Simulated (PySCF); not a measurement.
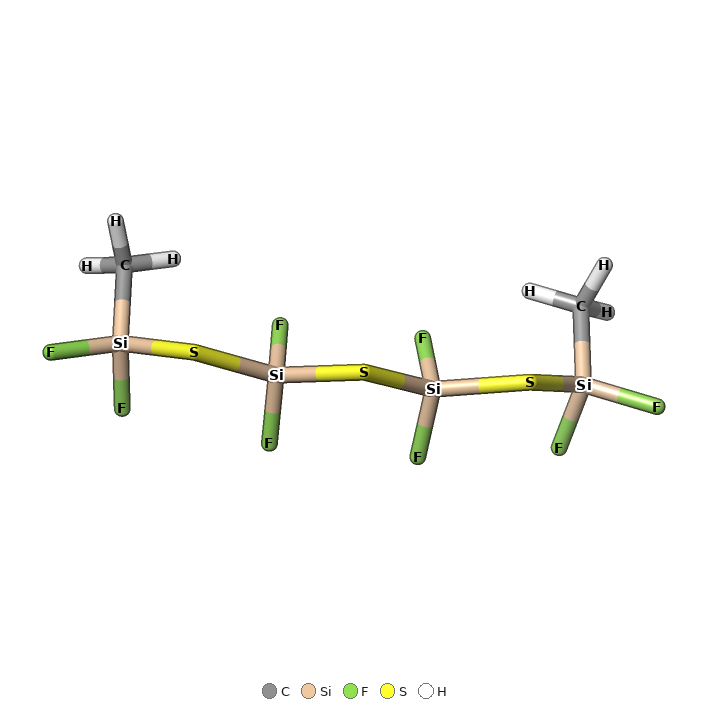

The computed structure is the end point of a GFN2-xTB optimisation. No frequency run is at hand to confirm it as a minimum. Properties computed with CAM-B3LYP/def2-SVP, gas phase (PySCF 2.14.0). Excitations: vertical, Tamm–Dancoff approximation.

> Give the HOMO energy (Kohn–Sham orbital) at this level.

−9.74 eV.

> What is the lowest vertical singlet excitation?

6.56 eV.

> Give the HOMO–LUMO gap at this level.

9.85 eV.

> Estimate the brightest of the 6 lowest singlets.

7.73 eV.

The geometry is semi-empirical. Around Si such bond lengths and angles can be off by a tenth of an ångström or more and by several degrees, and values that hang on the shape move with them.

The PySCF run behind this (23 atoms in its input) took 2.8 min (wall time) on one thread of Arm Neoverse N1, with a peak memory of 0.6 GiB. The host was shared with other jobs, which can slow a run.
